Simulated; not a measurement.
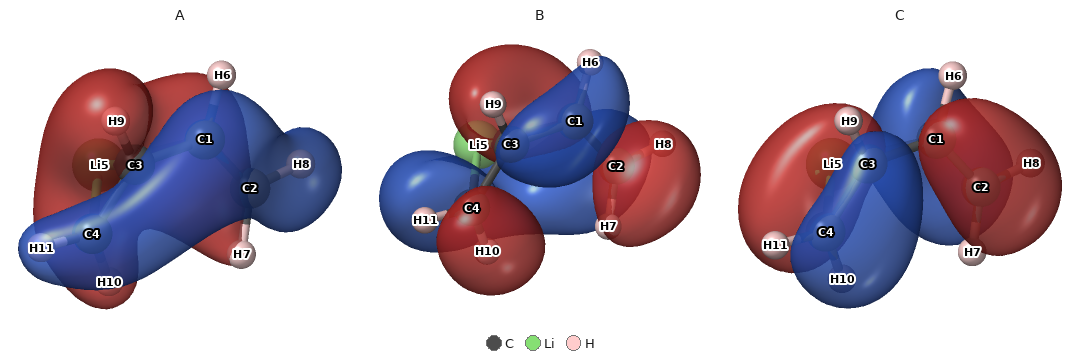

The picture shows: C₄H₆Li (charge +1). Three frontier orbitals at ±0.08 Å⁻³ᐟ² (blue and red are the two phases), in no order.

Geometry: PBE0-D3(BJ)/def2-SVP.

Theory: isolated molecule in a Gaussian basis; Kohn-Sham density functional theory, functional PBE0.

```xyz
11

C     1.2383    0.1822   -0.4061
C     1.3197   -0.5805   -1.5153
C     0.0365    0.3685    0.4292
C    -1.2330    0.1008    0.0636
Li   -0.2200    1.5014   -1.5316
H     2.1413    0.7022   -0.0650
H     0.4928   -1.2113   -1.8642
H     2.2560   -0.6508   -2.0755
H     0.2106    0.8005    1.4207
H    -1.4925   -0.3670   -0.8993
H    -2.0666    0.2684    0.7500
```

Which picture is the HOMO−1, the HOMO and the LUMO?

A is the HOMO−1 (−14.82 eV). By Hirshfeld shares it lies mainly on C1 (about 25 %), C3 (about 25 %), C4 (about 15 %) and C2 (about 15 %). C is the HOMO (−12.43 eV). Its weight (Hirshfeld) is mainly on C4 (about 25 %), C2 (about 25 %), C1 (about 15 %) and C3 (about 15 %). B is the LUMO (−6.83 eV). It lies mainly on C2 (about 20 %), C4 (about 20 %), C1 (about 15 %), C3 (about 15 %) and Li5 (about 10 %).

What is the HOMO–LUMO gap?

5.60 eV between the orbital energies.

Timing: the run behind this (11 atoms in its input) took 6 s on 2 threads of Arm Neoverse V2. Launch command: `dft run input.yaml --threads 2 --pin off --max-ram 4350MiB --events-out events.jsonl --progress --plain --runs-dir runs`. The host was shared, so the time is rough. The program was a development build.
